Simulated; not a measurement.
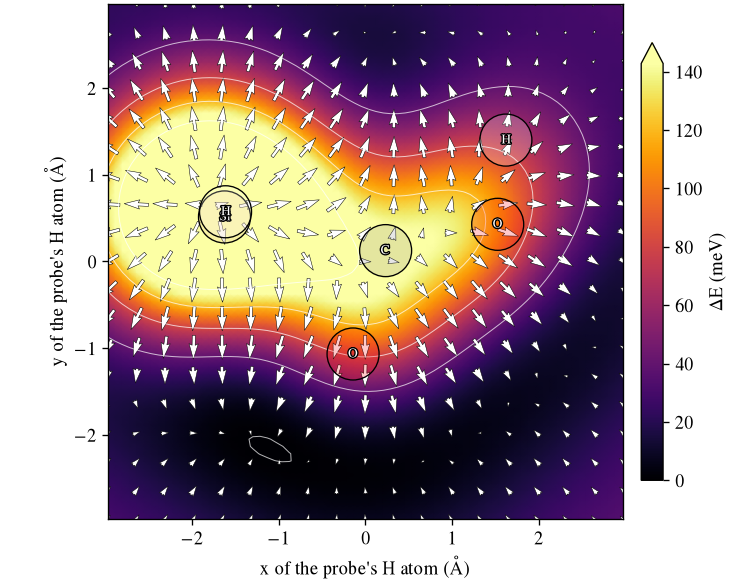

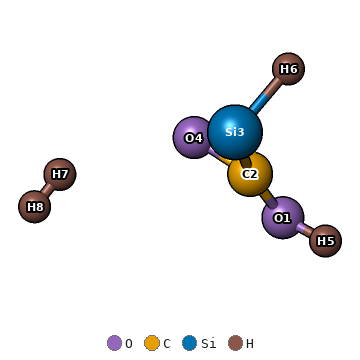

Energy landscape of CH₂O₂Si (SMILES OC1=[SiH]O1) with the probe H2. The probe is moved over a plane parallel to the molecule's main plane, 2.11 Å above it. Coordinates scanned: (1) x of the probe's H atom; (2) y of the probe's H atom. Nothing is relaxed (molecule and probe rigid, the probe upright with H nearest the plane). Grid: 19 × 19 points. Energies: meV, counted from the lowest grid point. All numbers below come from RKS PBE-D4/def2-SVPD.

The picture shows a smooth colour map with a few white contour lines, arrows along the force (downhill), their lengths compressed, labelled circles for the molecule's atoms, projected on the plane, one colour for all values above the top of the scale. Between grid points the surface is interpolated. The second picture is the structure at the lowest point.

**Summarise what can be read from the map.**

The lowest grid point is at x of the probe's H atom = −0.99 Å, y of the probe's H atom = −2.31 Å. The energy also falls towards the edge at x of the probe's H atom = −2.97 Å, y of the probe's H atom = 2.97 Å (23 meV above the lowest) and x of the probe's H atom = 2.97 Å, y of the probe's H atom = 1.98 Å (28 meV above the lowest), where a further well may lie outside the range. A higher local minimum lies near x of the probe's H atom = 0.00 Å, y of the probe's H atom = 2.64 Å (15 meV above the lowest at that grid point). The highest grid point, x of the probe's H atom = −1.65 Å, y of the probe's H atom = 0.66 Å, lies 290 meV above the lowest. Fitted over the points near the minimum, the curvatures are about 0.0099 and 0.064 eV/Å² along the soft and the stiff direction.

Each point was launched as `dft run input.yaml --threads 1 --pin off --max-ram 2560MiB --backend cpu --events-out ev --progress --plain --runs-dir out`. The whole map (361 points run) took 35 min on 1 thread of Arm Neoverse N1 (shared host).
